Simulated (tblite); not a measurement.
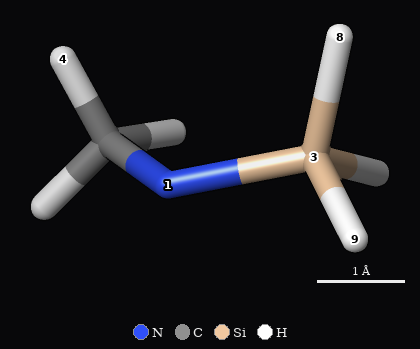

The structure as given in the input (stick view, seen at a tilt; atoms are numbered from 1 in the order of the input). Bond lengths as drawn: C–H 1.10 to 1.12 Å, C–N 1.46 Å, H–Si 1.48 to 1.50 Å and N–Si 1.73 Å.

**CH6NSi: geometry relaxation**

The run: geometry relaxation of CH6NSi, multiplicity 2, SMILES C[N][SiH3]. Method and program: GFN2-xTB geometry optimisation, gas phase (tblite 0.8.0).

Input
```
{"job": {"kind": "relax", "xc": "GFN2-xTB", "basis": "xTB"}, "charge": 0, "multiplicity": 2}
N     -0.027900     0.021100     0.271900
C     -1.255800    -0.759900     0.249500
Si     1.500400    -0.668100    -0.174500
H     -1.829600    -0.658800    -0.688200
H     -1.009300    -1.838300     0.420200
H     -1.925500    -0.473800     1.092700
H      1.586000    -2.009000     0.435000
H      1.711100    -0.827300    -1.651700
H      2.570800     0.236800     0.322600
```

The first line tells a small driver script what to run in tblite; the rest is the geometry in Å.

Hardware: 1 CPU thread, shared host.

Run as:
```bash
OMP_NUM_THREADS=1 python <driver script> task.json out
```

The program's output
```
step      E/eV     max force
  0    -266.17862    1.622
  1    -266.25180    0.896
  2    -266.29932    0.442
  3    -266.31304    0.436
  4    -266.33111    0.318
  5    -266.33990    0.286
  6    -266.34892    0.322
  7    -266.35465    0.277
  8    -266.36108    0.262
  9    -266.36624    0.233
 10    -266.37142    0.193
 11    -266.37600    0.210
 12    -266.38048    0.198
 13    -266.38380    0.160
 14    -266.38607    0.161
 15    -266.38867    0.167
 16    -266.39227    0.189
 17    -266.39593    0.189
 18    -266.39846    0.167
 19    -266.39995    0.144
 20    -266.40101    0.117
 21    -266.40224    0.128
 22    -266.40336    0.097
 23    -266.40401    0.071
 24    -266.40445    0.066
 25    -266.40499    0.073
 26    -266.40561    0.097
 27    -266.40612    0.081
 28    -266.40644    0.050
 29    -266.40669    0.051
 30    -266.40697    0.053
 31    -266.40727    0.051
 32    -266.40749    0.040
 33    -266.40766    0.038
 34    -266.40785    0.042
 35    -266.40815    0.055
 36    -266.40856    0.061
 37    -266.40899    0.049
 38    -266.40933    0.047
 39    -266.40965    0.056
 40    -266.41013    0.077
 41    -266.41108    0.096
 42    -266.41256    0.134
 43    -266.41413    0.128
 44    -266.41569    0.107
 45    -266.41610    0.125
 46    -266.41704    0.072
 47    -266.41743    0.054
 48    -266.41789    0.059
 49    -266.41821    0.049
 50    -266.41845    0.032
 51    -266.41856    0.022
 52    -266.41861    0.019
 53    -266.41865    0.017
 54    -266.41869    0.015
 55    -266.41872    0.013
 56    -266.41874    0.012
 57    -266.41875    0.007
```

Trajectory as extended XYZ (Å, eV, eV/Å), 11 of the 58 frames kept, from step=0 to step=57
```
9
Properties=species:S:1:pos:R:3:forces:R:3 step=0 energy=-266.17862
N    -0.0279    0.0211    0.2719   -0.7670  -1.3090  -0.5730
C    -1.2558   -0.7599    0.2495    1.0490  -0.0430   0.8150
Si    1.5004   -0.6681   -0.1745   -0.1960   0.6260   0.0820
H    -1.8296   -0.6588   -0.6882    0.4240   0.1000   0.2840
H    -1.0093   -1.8383    0.4202   -0.3290   0.5640  -0.3570
H    -1.9255   -0.4738    1.0927    0.4340   0.2200  -0.5240
H     1.5860   -2.0090    0.4350    0.0720   0.0510  -0.0740
H     1.7111   -0.8273   -1.6517   -0.2160   0.0430   0.4330
H     2.5708    0.2368    0.3226   -0.4720  -0.2520  -0.0860
9
Properties=species:S:1:pos:R:3:forces:R:3 step=6 energy=-266.34892
N    -0.0408   -0.0435    0.2088   -0.0660  -0.0690   0.0070
C    -1.2223   -0.7889    0.2783    0.0830   0.0570  -0.0260
Si    1.4939   -0.6616   -0.1665    0.0100   0.0670   0.0580
H    -1.7712   -0.6394   -0.6577   -0.1100   0.0080  -0.0930
H    -1.0577   -1.8694    0.3948   -0.1290   0.0800   0.0860
H    -1.8751   -0.4080    1.0755    0.1380  -0.0260  -0.0220
H     1.6099   -1.9922    0.4179    0.1450  -0.2740   0.0880
H     1.6701   -0.8165   -1.6096   -0.0450   0.0100  -0.2050
H     2.5134    0.2422    0.3358   -0.0270   0.1470   0.1070
9
Properties=species:S:1:pos:R:3:forces:R:3 step=11 energy=-266.37600
N    -0.0297   -0.0753    0.1815    0.0550  -0.0610  -0.0340
C    -1.2213   -0.7910    0.2629   -0.0140   0.0500   0.0340
Si    1.5129   -0.6808   -0.1564    0.1220  -0.1490  -0.0320
H    -1.7809   -0.6297   -0.6652   -0.1290   0.0130  -0.0350
H    -1.1143   -1.8725    0.4114    0.0440  -0.0060  -0.0070
H    -1.8239   -0.3772    1.0744   -0.1470   0.0630   0.0570
H     1.6722   -2.0360    0.4209    0.1180   0.1460  -0.0940
H     1.6349   -0.8040   -1.6278    0.0410   0.0180   0.1340
H     2.4703    0.2892    0.3757   -0.0900  -0.0720  -0.0230
9
Properties=species:S:1:pos:R:3:forces:R:3 step=17 energy=-266.39593
N    -0.0198   -0.1295    0.1437   -0.0250   0.0270  -0.0040
C    -1.2424   -0.7806    0.2625   -0.1210  -0.0390  -0.0730
Si    1.5362   -0.7184   -0.1531   -0.1390   0.0360  -0.0180
H    -1.8330   -0.6138   -0.6578    0.1000  -0.0290   0.1580
H    -1.1542   -1.8651    0.4241   -0.1310   0.0870   0.0390
H    -1.8291   -0.3245    1.0761    0.1050  -0.0760  -0.0860
H     1.8032   -2.0553    0.3968    0.0490  -0.0060  -0.0180
H     1.6461   -0.7911   -1.6197    0.0920  -0.0130  -0.0190
H     2.4130    0.3012    0.4049    0.0690   0.0130   0.0220
9
Properties=species:S:1:pos:R:3:forces:R:3 step=23 energy=-266.40401
N    -0.0277   -0.1519    0.1189   -0.0120  -0.0680  -0.0150
C    -1.2591   -0.7817    0.2604   -0.0240  -0.0050   0.0210
Si    1.5338   -0.7267   -0.1534    0.0330   0.0300  -0.0140
H    -1.8546   -0.6082   -0.6460   -0.0210   0.0010  -0.0250
H    -1.2144   -1.8618    0.4452    0.0180  -0.0190   0.0000
H    -1.8169   -0.3049    1.0750   -0.0150   0.0420   0.0390
H     1.8799   -2.0552    0.3734   -0.0410  -0.0140   0.0100
H     1.6833   -0.7876   -1.6175    0.0380   0.0140  -0.0270
H     2.3959    0.3008    0.4215    0.0240   0.0190   0.0100
9
Properties=species:S:1:pos:R:3:forces:R:3 step=28 energy=-266.40644
N    -0.0307   -0.1769    0.1077    0.0150   0.0220  -0.0020
C    -1.2717   -0.7841    0.2639    0.0320  -0.0060   0.0000
Si    1.5415   -0.7208   -0.1606    0.0010  -0.0240  -0.0040
H    -1.8662   -0.6102   -0.6450   -0.0250  -0.0100   0.0420
H    -1.2348   -1.8640    0.4553   -0.0080  -0.0030   0.0040
H    -1.8141   -0.2935    1.0837    0.0110   0.0020  -0.0390
H     1.8802   -2.0518    0.3676   -0.0210  -0.0040   0.0100
H     1.7138   -0.7808   -1.6232    0.0240   0.0290  -0.0030
H     2.4020    0.3048    0.4279   -0.0290  -0.0060  -0.0090
9
Properties=species:S:1:pos:R:3:forces:R:3 step=34 energy=-266.40785
N    -0.0294   -0.1857    0.0958   -0.0140   0.0020  -0.0380
C    -1.2709   -0.7867    0.2655   -0.0380   0.0020  -0.0090
Si    1.5453   -0.7255   -0.1668   -0.0350  -0.0120   0.0000
H    -1.8818   -0.6149   -0.6338    0.0340  -0.0140   0.0080
H    -1.2448   -1.8666    0.4644    0.0230   0.0340   0.0080
H    -1.8072   -0.2829    1.0812    0.0300  -0.0130   0.0130
H     1.8740   -2.0555    0.3685   -0.0040  -0.0090  -0.0080
H     1.7422   -0.7643   -1.6271    0.0050   0.0040   0.0080
H     2.3927    0.3047    0.4296    0.0000   0.0070   0.0180
9
Properties=species:S:1:pos:R:3:forces:R:3 step=40 energy=-266.41013
N    -0.0380   -0.2019    0.0312   -0.0020   0.0250  -0.0150
C    -1.2761   -0.7867    0.2662    0.0420   0.0010  -0.0130
Si    1.5418   -0.7421   -0.1730    0.0330   0.0510  -0.0130
H    -1.9071   -0.6300   -0.6177   -0.0750   0.0040  -0.0150
H    -1.2524   -1.8585    0.4939    0.0270  -0.0480   0.0200
H    -1.7723   -0.2595    1.0907   -0.0160   0.0250   0.0050
H     1.8738   -2.0724    0.3581   -0.0060   0.0020  -0.0160
H     1.7956   -0.7289   -1.6244   -0.0140  -0.0350   0.0030
H     2.3547    0.3027    0.4524    0.0110  -0.0240   0.0440
9
Properties=species:S:1:pos:R:3:forces:R:3 step=46 energy=-266.41704
N    -0.0636   -0.2049   -0.1194   -0.0060   0.0040   0.0390
C    -1.2673   -0.7877    0.2600   -0.0280  -0.0060   0.0250
Si    1.5331   -0.7367   -0.1942   -0.0110  -0.0320   0.0020
H    -1.9866   -0.6807   -0.5635   -0.0020  -0.0440  -0.0060
H    -1.2030   -1.8438    0.5563   -0.0060   0.0340  -0.0380
H    -1.7043   -0.2206    1.0957    0.0670   0.0170  -0.0210
H     1.8076   -2.0885    0.3220    0.0070   0.0510   0.0050
H     1.8972   -0.6877   -1.6163   -0.0060   0.0040  -0.0250
H     2.3071    0.2733    0.5368   -0.0160  -0.0270   0.0200
9
Properties=species:S:1:pos:R:3:forces:R:3 step=51 energy=-266.41856
N    -0.0697   -0.2169   -0.1566   -0.0030  -0.0090  -0.0060
C    -1.2682   -0.7870    0.2576    0.0020  -0.0010  -0.0050
Si    1.5304   -0.7408   -0.2011   -0.0010   0.0050  -0.0210
H    -2.0092   -0.6983   -0.5486    0.0130   0.0150   0.0040
H    -1.2016   -1.8373    0.5681    0.0020   0.0000   0.0150
H    -1.6693   -0.1971    1.0938   -0.0100  -0.0080  -0.0040
H     1.8107   -2.0889    0.3138    0.0040   0.0010   0.0130
H     1.9183   -0.6730   -1.6164   -0.0040   0.0080   0.0010
H     2.2788    0.2619    0.5668   -0.0030  -0.0110   0.0040
9
Properties=species:S:1:pos:R:3:forces:R:3 step=57 energy=-266.41875
N    -0.0720   -0.2269   -0.1731    0.0020   0.0000  -0.0020
C    -1.2688   -0.7874    0.2573    0.0010   0.0010   0.0000
Si    1.5303   -0.7437   -0.2065    0.0020   0.0030   0.0060
H    -2.0155   -0.6987   -0.5430   -0.0010  -0.0020  -0.0030
H    -1.2045   -1.8348    0.5779    0.0000  -0.0020   0.0010
H    -1.6607   -0.1899    1.0924   -0.0030   0.0030   0.0030
H     1.8157   -2.0893    0.3129    0.0000  -0.0020   0.0000
H     1.9289   -0.6635   -1.6170   -0.0010   0.0010  -0.0050
H     2.2667    0.2570    0.5765    0.0000  -0.0030   0.0000
```

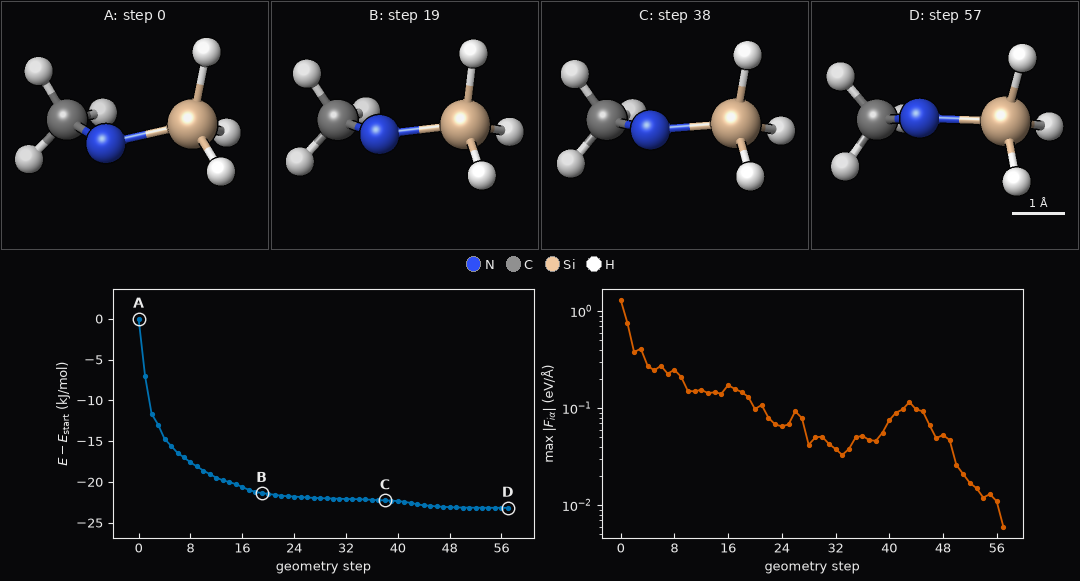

Frames of the relaxation (ball-and-stick view, seen at a tilt) above the curves, on which the letters mark them (steps are counted from 0).

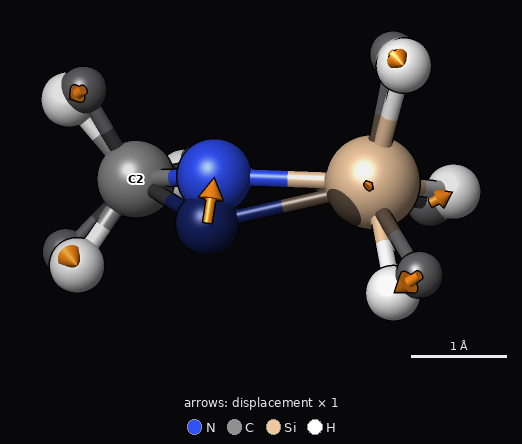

Start (faint) and end (solid) with the displacements as orange arrows, at true length (ball-and-stick view, seen at a tilt). The two geometries are laid on each other by the best rigid fit. The largest move after the best rigid fit is that of N1, 0.50 Å. Largest moves by element: N 0.50 Å, H 0.40 Å, Si 0.09 Å, C 0.03 Å. Distances before and after: N1–C2 1.455 → 1.390 Å, N1–Si3 1.735 → 1.684 Å, Si3–H8 1.501 → 1.468 Å, C2–H5 1.119 → 1.097 Å. Among the angles that change: C2–N1–Si3 121.7° → 134.6°, N1–Si3–H8 114.8° → 105.1°, N1–Si3–H7 107.8° → 117.3°. After 57 geometry steps the energy has fallen by 23.2 kJ/mol. The largest force component goes from 1.3 to 0.006 eV/Å. (Atoms are counted from 1 in the order of the input.)

Key numbers

```csv
quantity,value
outcome,converged
total energy,−266.4187 eV
peak memory,0.5 GiB
```

A run of the GFN2-xTB geometry optimisation behind this (9 atoms in its input) took 0.19 s of wall time on one thread of Arm Neoverse V1. The machine was shared with other jobs.
